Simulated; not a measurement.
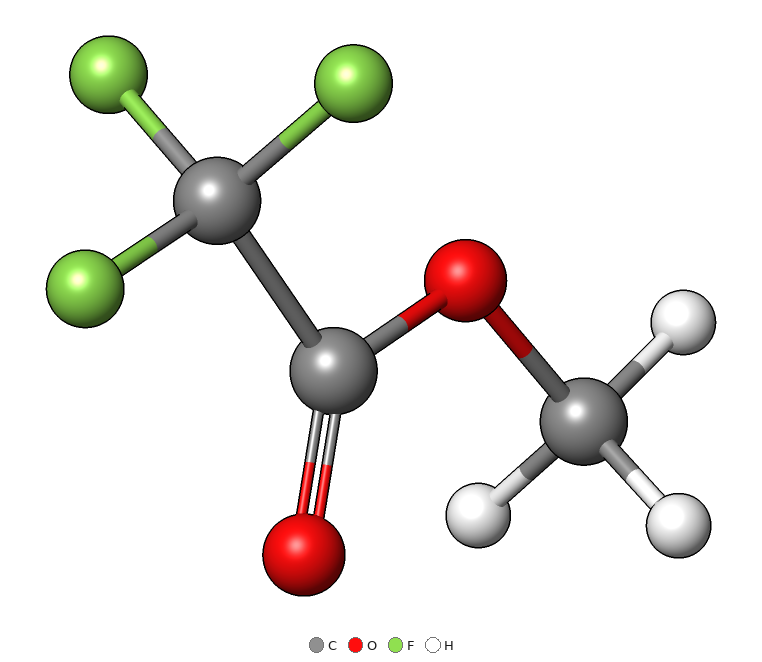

Harmonic vibrations computed with RKS PBE0-D4/def2-TZVP at a stationary point of the same level.

> How many imaginary frequencies does it have?

A minimum: no imaginary frequency, and the lowest mode lies at 29 cm⁻¹.

> List the wavenumbers.

27 modes: 29, 123, 137, 184, 285, 320, 374, 422, 529, 588, 745, 800, 860, 1025, 1177, 1179, 1206, 1231, 1267, 1390, 1478, 1481, 1489, 1877, 3075, 3157, 3195 cm⁻¹.

Time and hardware: the PBE0-D4/def2-TZVP vibrational analysis behind this needed 95 s on one NVIDIA H100 GPU, with 2 threads of AMD EPYC 7R13. Shared host and GPU; development build.
